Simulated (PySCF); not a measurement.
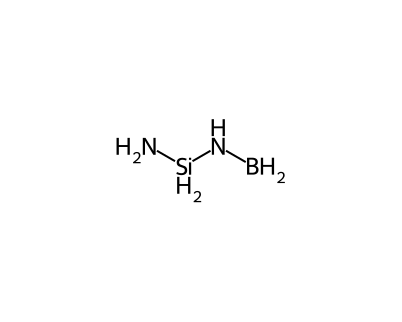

(Drawn from a calculation with PySCF.)

A structural formula.

Write the SMILES.

Answer. BN[SiH2]N

What is the molecular formula?

Answer. BH7N2Si.

An optimisation with PBE0-D3(BJ)/def2-SVP gave a structure of which point group?

Answer. C1. Other conformers may differ.

Timing: the PBE0-D3(BJ)/def2-SVP geometry optimisation behind this (11 atoms in its input) took 34 s of wall time on one thread of Arm Neoverse V1, with a peak memory of 0.39 GiB. The host was shared with other jobs, which can slow a run.
